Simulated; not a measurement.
CH₆BSi: geometry relaxation

- system: CH₆BSi, multiplicity 2
- method: PBE0/def2-SVP, UKS

Figures and captions count atoms from 1; the log counts them from 0 in places.

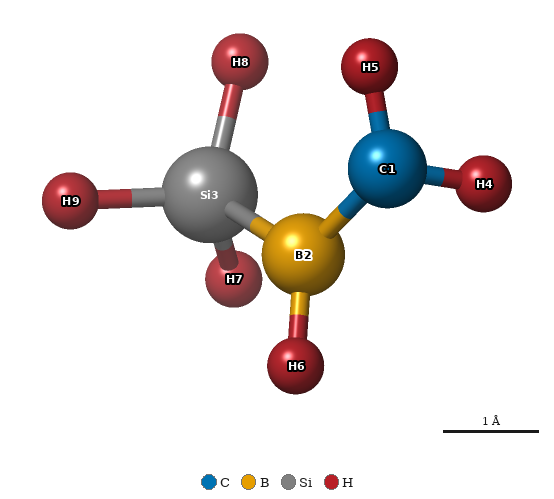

**Figure 1.** The starting structure (ball-and-stick view, seen at a tilt; atoms are numbered from 1 in the order of the input).

Results in brief

```tsv
quantity	value
outcome	converged
total energy	−355.616053 hartree
basis functions	76
largest force	0.013 eV/Å
⟨S²⟩	0.759
SCF solution under orbital rotations	stable
dipole moment	1.62 D
hardware	1 thread of Arm Neoverse V1, 24 GiB of memory available, shared host
wall time	54 s
peak memory	0.17 GiB
```

The input
```yaml
crystal:
  periodic: [false, false, false]
  atoms:
    - symbol: C
      position_ang: [-1.087900, 0.975000, -0.576900]
    - symbol: B
      position_ang: [0.112000, 0.000300, -0.689900]
    - symbol: Si
      position_ang: [1.014100, -0.883100, 0.884800]
    - symbol: H
      position_ang: [-1.958400, 0.307500, -0.716200]
    - symbol: H
      position_ang: [-1.228600, 1.454100, 0.393400]
    - symbol: H
      position_ang: [0.516800, -0.288200, -1.783700]
    - symbol: H
      position_ang: [1.154200, -2.354100, 0.685500]
    - symbol: H
      position_ang: [0.324900, -0.654200, 2.186700]
    - symbol: H
      position_ang: [2.393700, -0.320800, 0.999300]
basis:
  gaussian: {orbitals: def2-SVP}
magnetization: {spin_polarized: true, initial_magnetization: 1}
hamiltonian: {xc: pbe0}
relax: {}
```

Launched with:
```bash
dft run input.yaml --threads 1 --pin off --max-ram 3480MiB --events-out events.jsonl --progress --plain --runs-dir runs
```

Log
```
The last accepted step is kept in runs//last_step.txt (removed where the run ends without a failure and the disk answers)
Functional definition: PBE0
  name "PBE0"
  parameter a = 0.25
  parameter kappa = 0.804
  parameter beta = 0.06672455060314922
  exchange = (1 - a)*pbe_x(kappa = kappa, mu = beta*pi^2/3) + a*exact_x
  correlation = pbe_c(beta = beta)
835 factors; integrals over basis functions are off by at most 3.2e-4 eV
mean field evaluation 1: about -9672.9254 eV, gradient 2.3e1 eV
mean field evaluation 2: about -9671.0676 eV, gradient 2.9e1 eV
mean field evaluation 4: about -9676.1862 eV, gradient 1.6e0 eV
mean field evaluation 8: about -9676.2298 eV, gradient 1.4e-1 eV
mean field evaluation 16: about -9676.2304 eV, gradient 2.3e-4 eV
mean field -9676.23038549 eV, -355.5949078824 hartree, gradient 7.9e-5 eV, S^2 0.759340; 0 other end points of the search recorded, 0 dependent functions left out
the calculation of the forces begins
reference -9676.23041134 eV, -355.5949088322 hartree; 16, 15 occupied and 60, 61 virtual orbitals, 835 factors
relax step   1: F+E_penalty+E_count = -9676.23038549 eV  Δ(F+E_penalty+E_count) = +0.000e0 eV  max|allowed force component| = 1.944e0 eV/Å  Δτ_max = 0.0000 Å  (30 SCF iters, accepted)
these checks for a lower state are left out or cut short: starts, cluster_reference, orbital_swaps, neighbouring_geometries, increment
835 factors; integrals over basis functions are off by at most 3.9e-4 eV
mean field -9676.53834003 eV, -355.6062250027 hartree, gradient 1.7e-5 eV, S^2 0.762800; 0 other end points of the search recorded, 0 dependent functions left out
[... from here on the field's lines of each further geometry are left out, up to the last ...]
relax step   2: F+E_penalty+E_count = -9676.53834003 eV  Δ(F+E_penalty+E_count) = -3.080e-1 eV  max|allowed force component| = 1.502e0 eV/Å  Δτ_max = 0.1911 Å  (32 SCF iters, accepted)
relax step   3: F+E_penalty+E_count = -9676.64557122 eV  Δ(F+E_penalty+E_count) = -1.072e-1 eV  max|allowed force component| = 1.697e0 eV/Å  Δτ_max = 0.1949 Å  (32 SCF iters, accepted)
relax step   4: F+E_penalty+E_count = -9676.77125080 eV  Δ(F+E_penalty+E_count) = -1.257e-1 eV  max|allowed force component| = 7.783e-1 eV/Å  Δτ_max = 0.2000 Å  (32 SCF iters, accepted)
relax step   5: F+E_penalty+E_count = -9676.77929270 eV  Δ(F+E_penalty+E_count) = -8.042e-3 eV  max|allowed force component| = 8.087e-1 eV/Å  Δτ_max = 0.0646 Å  (31 SCF iters, accepted)
relax step   6: F+E_penalty+E_count = -9676.79783427 eV  Δ(F+E_penalty+E_count) = -1.854e-2 eV  max|allowed force component| = 2.559e-1 eV/Å  Δτ_max = 0.1218 Å  (30 SCF iters, accepted)
relax step   7: F+E_penalty+E_count = -9676.80200328 eV  Δ(F+E_penalty+E_count) = -4.169e-3 eV  max|allowed force component| = 1.780e-1 eV/Å  Δτ_max = 0.1411 Å  (32 SCF iters, accepted)
relax step   8: F+E_penalty+E_count = -9676.80520367 eV  Δ(F+E_penalty+E_count) = -3.200e-3 eV  max|allowed force component| = 2.672e-2 eV/Å  Δτ_max = 0.0747 Å  (32 SCF iters, accepted)
relax step   9: F+E_penalty+E_count = -9676.80548403 eV  Δ(F+E_penalty+E_count) = -2.804e-4 eV  max|allowed force component| = 2.088e-2 eV/Å  Δτ_max = 0.0205 Å  (28 SCF iters, accepted)
relax step  10: F+E_penalty+E_count = -9676.80563109 eV  Δ(F+E_penalty+E_count) = -1.471e-4 eV  max|allowed force component| = 1.426e-2 eV/Å  Δτ_max = 0.0125 Å  (25 SCF iters, accepted)
relax step  11: F+E_penalty+E_count = -9676.80569902 eV  Δ(F+E_penalty+E_count) = -6.793e-5 eV  max|allowed force component| = 1.830e-2 eV/Å  Δτ_max = 0.0134 Å  (26 SCF iters, accepted)
relax step  12: F+E_penalty+E_count = -9676.80569008 eV  Δ(F+E_penalty+E_count) = +8.936e-6 eV  max|allowed force component| = 2.447e-2 eV/Å  Δτ_max = 0.0105 Å  (26 SCF iters, rejected (line search))
the calculation of the forces begins
reference -9676.80576220 eV, -355.6160525862 hartree; 16, 15 occupied and 60, 61 virtual orbitals, 835 factors
relax step  13: F+E_penalty+E_count = -9676.80573525 eV  Δ(F+E_penalty+E_count) = -3.623e-5 eV  max|allowed force component| = 9.631e-3 eV/Å  Δτ_max = 0.0051 Å  (26 SCF iters, accepted)
```

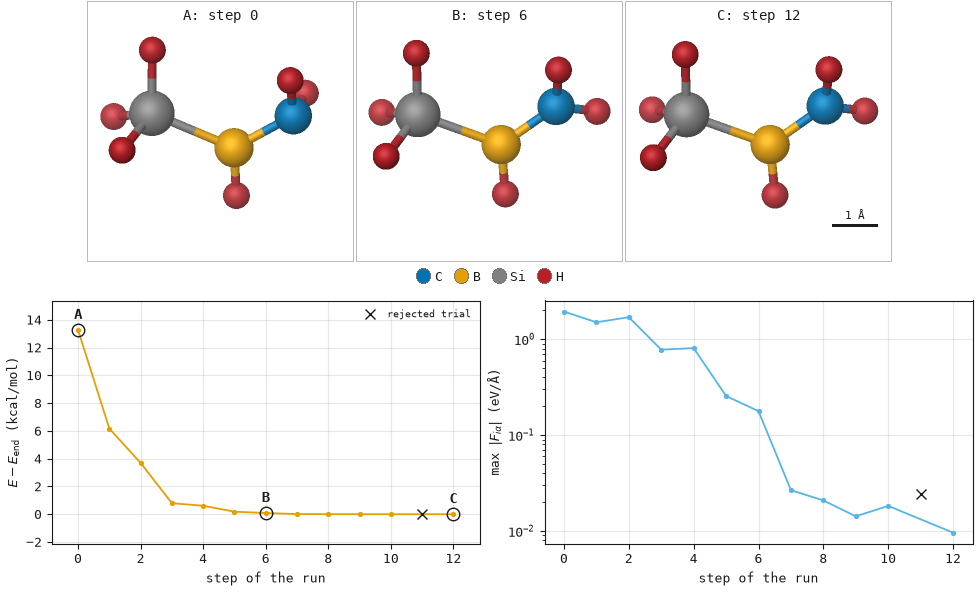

**Figure 2.** Frames of the relaxation (ball-and-stick view, seen at a tilt) above the curves, on which the letters mark them (the first geometry is step 0 here and step 1 in the log).

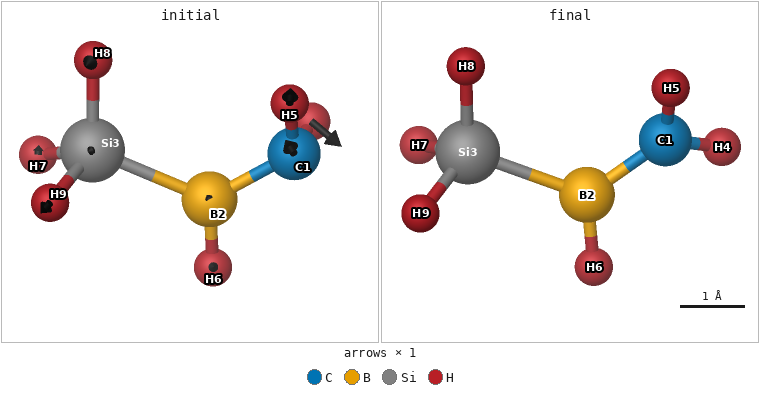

**Figure 3.** Before (left) and after (right) the relaxation, at one scale (ball-and-stick view, seen at a tilt). The black arrows give the displacements, at true length. The energy falls by 13.3 kcal/mol in 12 geometry steps. The largest force component goes from 1.9 to 0.0096 eV/Å. The line search rejected the trial step at point 11 (counted from 0) and went back. The atom that moves furthest after the best rigid fit is H4 (0.63 Å). Largest moves by element: H 0.63 Å, C 0.33 Å, Si 0.10 Å, B 0.08 Å. Among the contacts that change: C1–B2 1.550 → 1.512 Å, B2–H6 1.201 → 1.214 Å, Si3–H7 1.491 → 1.500 Å, C1–H4 1.106 → 1.098 Å. Among the angles that change: B2–C1–H4 102.7° → 122.5°, H4–C1–H5 106.0° → 113.7°, B2–C1–H5 116.1° → 123.7°. (Atoms are counted from 1 in the order of the input.)

```
835 factors; integrals over basis functions are off by at most 3.7e-4 eV
mean field -9676.80573525 eV, -355.6160515959 hartree, gradient 1.8e-5 eV, S^2 0.759229; 1 other end points of the search recorded, 0 dependent functions left out
the calculation of the forces begins
reference -9676.80576220 eV, -355.6160525862 hartree; 16, 15 occupied and 60, 61 virtual orbitals, 835 factors
Total energy: -9676.80576220 eV, -355.6160525862 hartree
Atom 0 at    -1.213004     0.703969    -0.431487 Å, force     0.009631    -0.006256     0.002911 eV/Å
Atom 1 at     0.093789    -0.033205    -0.616313 Å, force    -0.008764     0.007706    -0.005902 eV/Å
Atom 2 at     1.110331    -0.867799     0.922043 Å, force     0.002404     0.000326     0.002954 eV/Å
Atom 3 at    -2.001467     0.708222    -1.195435 Å, force    -0.003142     0.001504    -0.001178 eV/Å
Atom 4 at    -1.478535     1.253075     0.480575 Å, force     0.001440    -0.002316    -0.002175 eV/Å
Atom 5 at     0.544418    -0.190671    -1.732645 Å, force     0.000675    -0.000564     0.004876 eV/Å
Atom 6 at     1.058700    -2.362122     0.802109 Å, force    -0.000386     0.000972    -0.000012 eV/Å
Atom 7 at     0.568882    -0.501151     2.270892 Å, force     0.000597     0.000045    -0.000994 eV/Å
Atom 8 at     2.557687    -0.473818     0.883260 Å, force    -0.002455    -0.001417    -0.000480 eV/Å
Dipole moment:    -0.278550     0.173714    -0.074548 e Å
```

Trajectory as extended XYZ (Å, eV, eV/Å), 13 frames, from step=1 to step=13
```
9
Properties=species:S:1:pos:R:3:forces:R:3 step=1 energy=-9676.23039
C    -1.0879    0.9750   -0.5769    0.8883  -1.9442   1.2701
B     0.1120    0.0003   -0.6899   -0.5712   1.0269  -0.5125
Si    1.0141   -0.8831    0.8848   -0.0147   0.0532   0.1272
H    -1.9584    0.3075   -0.7162   -0.3722   0.2772  -0.6294
H    -1.2286    1.4541    0.3934   -0.1239   0.8532  -0.0317
H     0.5168   -0.2882   -1.7837    0.1613  -0.2349  -0.2600
H     1.1542   -2.3541    0.6855   -0.0258  -0.1094  -0.0611
H     0.3249   -0.6542    2.1867   -0.0608   0.0155   0.1076
H     2.3937   -0.3208    0.9993    0.1190   0.0626  -0.0102
9
Properties=species:S:1:pos:R:3:forces:R:3 step=2 energy=-9676.53834
C    -1.0740    0.8903   -0.4656   -0.9564  -1.5023   0.1731
B     0.1449   -0.0118   -0.6918   -0.6347   0.5969   0.0884
Si    1.0437   -0.8829    0.8984    0.1470   0.1133  -0.0305
H    -2.0375    0.3934   -0.8675    1.1994   0.9899   0.2016
H    -1.2883    1.5133    0.4306    0.2271  -0.1308  -0.5115
H     0.5124   -0.3395   -1.8003   -0.0515  -0.0075  -0.0056
H     1.1629   -2.3578    0.6780   -0.0004  -0.0304   0.0049
H     0.3484   -0.6525    2.2026   -0.0082   0.0091   0.0067
H     2.4282   -0.3161    0.9987    0.0777  -0.0382   0.0730
9
Properties=species:S:1:pos:R:3:forces:R:3 step=3 energy=-9676.64557
C    -1.1083    0.7843   -0.3832   -1.6971  -0.3611  -1.0834
B     0.1277   -0.0354   -0.6706   -0.2669   0.1678   0.3210
Si    1.0845   -0.8773    0.9051    0.0993   0.0520  -0.0541
H    -2.0670    0.5214   -1.0115    1.6341   0.6549   1.0736
H    -1.3075    1.5243    0.4266    0.2273  -0.5276  -0.3835
H     0.4711   -0.3501   -1.7930   -0.0799   0.0550   0.0472
H     1.1868   -2.3553    0.6828    0.0225  -0.0097   0.0283
H     0.3778   -0.6495    2.2053    0.0314   0.0079   0.0125
H     2.4758   -0.3258    1.0214    0.0293  -0.0392   0.0385
9
Properties=species:S:1:pos:R:3:forces:R:3 step=4 energy=-9676.77125
C    -1.1484    0.7582   -0.4218   -0.4908   0.1222   0.0216
B     0.0658   -0.0601   -0.6519    0.7783  -0.4369  -0.0379
Si    1.1000   -0.8476    0.9045   -0.0555  -0.1628   0.0101
H    -2.0048    0.6898   -1.0996   -0.1698   0.1199  -0.0145
H    -1.3051    1.3611    0.4739   -0.1069   0.2098   0.0769
H     0.4197   -0.3803   -1.7650    0.0297   0.0676  -0.0672
H     1.1993   -2.3306    0.7033    0.0336  -0.0024   0.0186
H     0.4105   -0.6298    2.2156    0.0345   0.0473   0.0519
H     2.5038   -0.3243    1.0240   -0.0531   0.0354  -0.0595
9
Properties=species:S:1:pos:R:3:forces:R:3 step=5 energy=-9676.77929
C    -1.1631    0.7443   -0.4201   -0.5020   0.1818   0.0851
B     0.0736   -0.0520   -0.6397    0.8087  -0.4411  -0.4271
Si    1.1085   -0.8512    0.9092   -0.0514  -0.0960  -0.0044
H    -2.0057    0.6949   -1.1167   -0.1297   0.0487  -0.0747
H    -1.3649    1.3370    0.4779    0.0132   0.1046   0.0263
H     0.4574   -0.3425   -1.7746   -0.1290   0.1732   0.3640
H     1.1582   -2.3377    0.7199    0.0304  -0.0148   0.0283
H     0.4476   -0.5879    2.2256    0.0243   0.0209   0.0702
H     2.5293   -0.3683    1.0014   -0.0646   0.0226  -0.0677
9
Properties=species:S:1:pos:R:3:forces:R:3 step=6 energy=-9676.79783
C    -1.1952    0.7157   -0.4203    0.2559  -0.1061  -0.1252
B     0.0893   -0.0460   -0.6383    0.0035   0.0266   0.0193
Si    1.0963   -0.8686    0.9160    0.0467   0.0082  -0.0319
H    -2.0337    0.6579   -1.1201   -0.1299   0.0492  -0.0804
H    -1.3739    1.3488    0.4527   -0.0850   0.0337   0.1196
H     0.5272   -0.2442   -1.7574   -0.0786   0.0000   0.0769
H     1.1132   -2.3586    0.7591    0.0103  -0.0228  -0.0028
H     0.4930   -0.5627    2.2506   -0.0140   0.0227   0.0339
H     2.5246   -0.4058    0.9408   -0.0090  -0.0115  -0.0094
9
Properties=species:S:1:pos:R:3:forces:R:3 step=7 energy=-9676.80200
C    -1.1980    0.7181   -0.4319   -0.1780   0.1260   0.0091
B     0.0822   -0.0563   -0.6282    0.1218  -0.1492   0.0126
Si    1.1063   -0.8649    0.9217   -0.0204  -0.0294  -0.0346
H    -1.9920    0.7730   -1.1903    0.0398  -0.0429   0.0288
H    -1.4420    1.2541    0.4946    0.0178   0.0173  -0.0293
H     0.5004   -0.2807   -1.7456    0.0079   0.0624   0.0086
H     1.1209   -2.3585    0.7811    0.0180   0.0054   0.0089
H     0.5281   -0.5444    2.2667   -0.0015   0.0168   0.0029
H     2.5349   -0.4038    0.9149   -0.0053  -0.0065  -0.0069
9
Properties=species:S:1:pos:R:3:forces:R:3 step=8 energy=-9676.80520
C    -1.2073    0.7087   -0.4310    0.0253  -0.0115  -0.0109
B     0.0898   -0.0433   -0.6246   -0.0142  -0.0033  -0.0119
Si    1.1060   -0.8721    0.9188    0.0012   0.0197   0.0137
H    -2.0133    0.7152   -1.1772    0.0267  -0.0050   0.0012
H    -1.4447    1.2730    0.4791   -0.0160   0.0036   0.0115
H     0.5361   -0.2153   -1.7409   -0.0167   0.0042   0.0092
H     1.0882   -2.3668    0.7961   -0.0002   0.0054  -0.0069
H     0.5412   -0.5193    2.2618    0.0027  -0.0037   0.0018
H     2.5448   -0.4436    0.9009   -0.0089  -0.0093  -0.0077
9
Properties=species:S:1:pos:R:3:forces:R:3 step=9 energy=-9676.80548
C    -1.2074    0.7074   -0.4299    0.0007   0.0004  -0.0209
B     0.0901   -0.0438   -0.6240    0.0038   0.0021   0.0118
Si    1.1061   -0.8691    0.9207    0.0076  -0.0028  -0.0078
H    -2.0024    0.7239   -1.1875    0.0046  -0.0027   0.0109
H    -1.4569    1.2579    0.4858   -0.0060   0.0022  -0.0045
H     0.5337   -0.2140   -1.7416   -0.0081   0.0053   0.0137
H     1.0816   -2.3636    0.7986    0.0014  -0.0029   0.0010
H     0.5496   -0.5134    2.2662   -0.0037   0.0021  -0.0010
H     2.5465   -0.4488    0.8948   -0.0003  -0.0037  -0.0031
9
Properties=species:S:1:pos:R:3:forces:R:3 step=10 energy=-9676.80563
C    -1.2095    0.7070   -0.4310    0.0076  -0.0059   0.0006
B     0.0917   -0.0396   -0.6202   -0.0121   0.0053  -0.0053
Si    1.1077   -0.8692    0.9218    0.0058   0.0012  -0.0068
H    -2.0024    0.7180   -1.1906    0.0063  -0.0007   0.0049
H    -1.4658    1.2569    0.4835   -0.0005  -0.0019  -0.0099
H     0.5378   -0.2052   -1.7376   -0.0041   0.0033   0.0143
H     1.0749   -2.3638    0.8004   -0.0033   0.0004   0.0009
H     0.5555   -0.5089    2.2681    0.0045  -0.0009  -0.0024
H     2.5509   -0.4588    0.8887   -0.0042  -0.0008   0.0037
9
Properties=species:S:1:pos:R:3:forces:R:3 step=11 energy=-9676.80570
C    -1.2132    0.7038   -0.4310    0.0183   0.0060   0.0015
B     0.0931   -0.0347   -0.6164   -0.0179   0.0036  -0.0093
Si    1.1100   -0.8687    0.9221    0.0061   0.0033   0.0037
H    -2.0017    0.7105   -1.1950   -0.0023  -0.0025   0.0017
H    -1.4758    1.2565    0.4799    0.0011  -0.0104  -0.0056
H     0.5423   -0.1936   -1.7334   -0.0003   0.0006   0.0106
H     1.0637   -2.3632    0.8017   -0.0023   0.0024  -0.0006
H     0.5660   -0.5038    2.2706    0.0026  -0.0013  -0.0027
H     2.5564   -0.4703    0.8845   -0.0053  -0.0018   0.0008
9
Properties=species:S:1:pos:R:3:forces:R:3 step=12 energy=-9676.80569 accepted=F
C    -1.2134    0.7048   -0.4325    0.0066  -0.0245   0.0177
B     0.0943   -0.0314   -0.6151   -0.0059   0.0208  -0.0138
Si    1.1112   -0.8674    0.9220    0.0015  -0.0018   0.0099
H    -2.0017    0.7039   -1.1964   -0.0041   0.0076  -0.0079
H    -1.4830    1.2517    0.4797    0.0049   0.0018  -0.0040
H     0.5465   -0.1858   -1.7312    0.0016  -0.0047   0.0043
H     1.0533   -2.3617    0.8027    0.0012   0.0025  -0.0006
H     0.5735   -0.4989    2.2718   -0.0013   0.0004  -0.0017
H     2.5600   -0.4787    0.8820   -0.0044  -0.0022  -0.0039
9
Properties=species:S:1:pos:R:3:forces:R:3 step=13 energy=-9676.80573
C    -1.2130    0.7040   -0.4315    0.0096  -0.0063   0.0029
B     0.0938   -0.0332   -0.6163   -0.0088   0.0077  -0.0059
Si    1.1103   -0.8678    0.9220    0.0024   0.0003   0.0030
H    -2.0015    0.7082   -1.1954   -0.0031   0.0015  -0.0012
H    -1.4785    1.2531    0.4806    0.0014  -0.0023  -0.0022
H     0.5444   -0.1907   -1.7326    0.0007  -0.0006   0.0049
H     1.0587   -2.3621    0.8021   -0.0004   0.0010   0.0000
H     0.5689   -0.5012    2.2709    0.0006   0.0000  -0.0010
H     2.5577   -0.4738    0.8833   -0.0025  -0.0014  -0.0005
```
